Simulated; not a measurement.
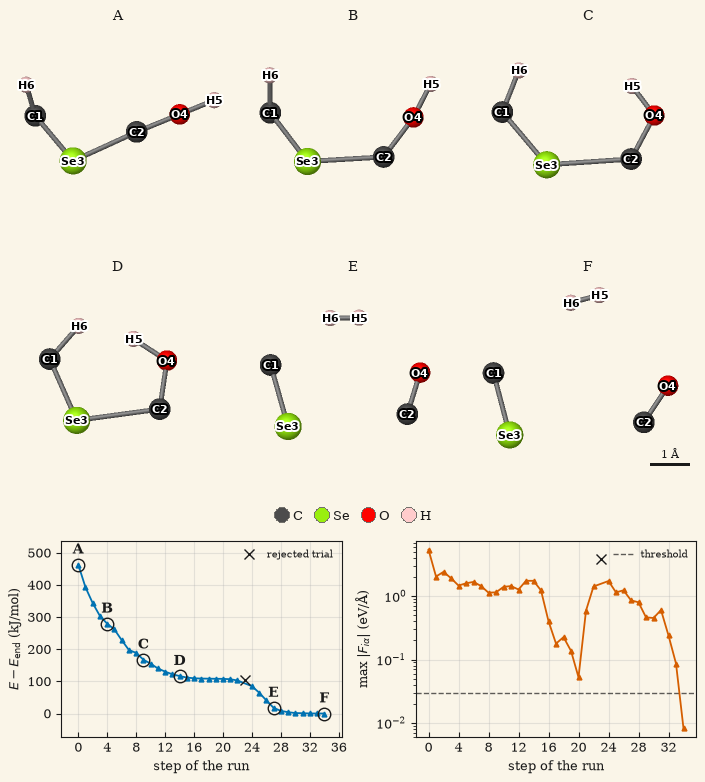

Frames of a relaxation of C2H2OSe, marked on the history of the run. The picture is a ball-and-stick view, seen at a tilt.



Method: RKS PBE-D4/def2-SVP.

The input:
```yaml
crystal:
  periodic: [false, false, false]
  atoms:
    - {symbol: C, position_ang: [-1.795681, 0.484783, -0.911714]}
    - {symbol: C, position_ang: [0.504602, -0.483361, 0.300269]}
    - {symbol: Se, position_ang: [-1.291785, -0.764317, 0.275415]}
    - {symbol: O, position_ang: [1.700989, -0.339713, 0.360539]}
    - {symbol: H, position_ang: [2.663212, -0.224125, 0.401343]}
    - {symbol: H, position_ang: [-1.883613, 1.398504, -0.381637]}
basis:
  gaussian: {orbitals: def2-SVP}
hamiltonian: {xc: pbe, dispersion: d4}
relax: {f_tol: 0.03, max_steps: 250}
```

Command:
```bash
dft run in.yaml --threads 2 --pin off --events-out ev --progress --plain --max-ram 4352MiB
```

### What happens along the run?

H5 moves most after the best rigid fit: 2.65 Å. By element the largest moves are H 2.65 Å, C 1.43 Å, Se 1.08 Å, O 0.75 Å. Some distances before and after: H5–H6 4.891 → 0.770 Å, O4–H5 0.970 → 3.010 Å, C2–Se3 1.818 → 3.509 Å, C1–H6 1.060 → 2.709 Å. New bonds form, among them: H5–H6 (4.89 → 0.77 Å). Bonds break, among them: C1–H6 (1.06 → 2.71 Å), C2–Se3 (1.82 → 3.51 Å), O4–H5 (0.97 → 3.01 Å). Over 33 accepted moves (34 points after the start) the energy falls by 463.4 kJ/mol. The largest force component goes from 5.4 to 0.0082 eV/Å. The line search rejected the trial step at point 23 of the run, counted from 0. Cost: 27 s on 2 threads of Intel Xeon 6975P-C, on a shared host. From step 0 to 4: C2 moves most (0.75 Å), energy −184.0 kJ/mol. From step 4 to 9: H5 moves most (0.85 Å), energy −111.9 kJ/mol. From step 9 to 14: H6 moves most (0.78 Å), energy −51.0 kJ/mol. From step 14 to 27: H5 moves most (0.66 Å), energy −98.9 kJ/mol. From step 27 to 34: H5 moves most (0.61 Å), energy −17.6 kJ/mol.

| step | E − E(0), kJ/mol | largest force component, eV/Å | note |
| --- | --- | --- | --- |
| 0 | 0.00 | 5.4109 |  |
| 1 | -70.78 | 2.0399 |  |
| 2 | -120.09 | 2.4192 |  |
| 3 | -160.08 | 1.9197 |  |
| 4 | -183.96 | 1.4695 |  |
| 5 | -201.96 | 1.5957 |  |
| 6 | -234.99 | 1.6776 |  |
| 7 | -265.86 | 1.4464 |  |
| 8 | -274.74 | 1.1344 |  |
| 9 | -295.88 | 1.1492 |  |
| 10 | -308.27 | 1.4011 |  |
| 11 | -323.21 | 1.4433 |  |
| 13 | -341.35 | 1.7486 |  |
| 14 | -346.88 | 1.7455 |  |
| 15 | -351.57 | 1.2317 |  |
| 16 | -353.76 | 0.4024 |  |
| 18 | -354.98 | 0.2256 |  |
| 19 | -355.35 | 0.1370 |  |
| 20 | -355.60 | 0.0525 |  |
| 21 | -356.67 | 0.5907 |  |
| 23 | -358.03 | 3.8259 | rejected |
| 24 | -378.39 | 1.7329 |  |
| 25 | -398.57 | 1.1457 |  |
| 26 | -422.80 | 1.2379 |  |
| 28 | -455.19 | 0.7998 |  |
| 29 | -459.32 | 0.4634 |  |
| 30 | -461.98 | 0.4522 |  |
| 31 | -462.50 | 0.6036 |  |
| 33 | -463.38 | 0.0866 |  |
| 34 | -463.40 | 0.0082 |  |
